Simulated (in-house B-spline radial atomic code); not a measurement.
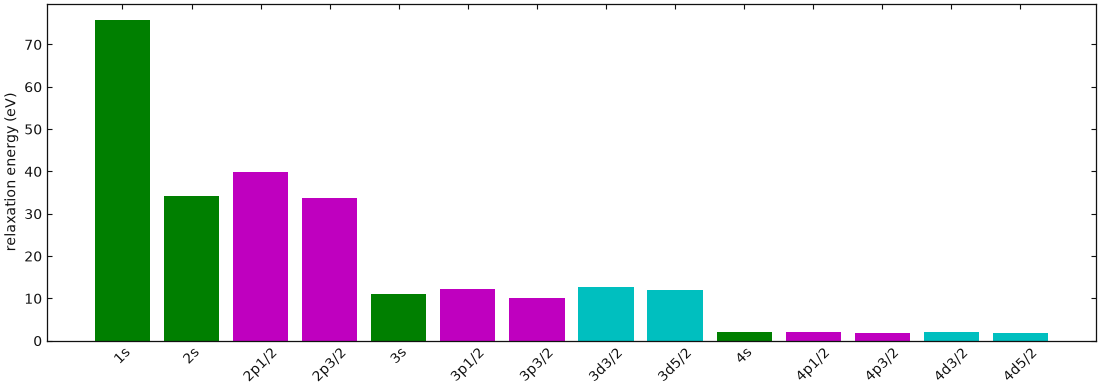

System: the neptunium ion Np⁴⁶⁺, configuration [Kr] 4d10 4f1 (open shells shared over both j by 2j + 1). Computed with an in-house B-spline radial code: Dirac-Hartree-Fock, average of configuration, Fermi nucleus, basis-set limit. One electron is taken from each of the shells shown in turn, and the ion is relaxed; bars are coloured by l. The plot shows the relaxation energy, Koopmans' value −ε less the difference of self-consistent energies.

Q: Which hole relaxes most, and what are the binding energies?

A: Among the shells shown the largest bar is that of 1s. 1s: −ε = 121.6 keV, relaxed 121.6 keV, relaxation 75.9 eV; 2s: −ε = 24.71 keV, relaxed 24.67 keV, relaxation 34.1 eV; 2p1/2: −ε = 23.88 keV, relaxed 23.84 keV, relaxation 39.9 eV; 2p3/2: −ε = 19.84 keV, relaxed 19.80 keV, relaxation 33.8 eV; 3s: −ε = 7878 eV, relaxed 7867 eV, relaxation 11.0 eV; 3p1/2: −ε = 7507 eV, relaxed 7495 eV, relaxation 12.2 eV; 3p3/2: −ε = 6549 eV, relaxed 6539 eV, relaxation 10.0 eV; 3d3/2: −ε = 5971 eV, relaxed 5959 eV, relaxation 12.7 eV.

Timing: 15 timed runs behind this took 1.1 to 1.4 s of wall time each (median 1.1 s), on one thread (processor not recorded).
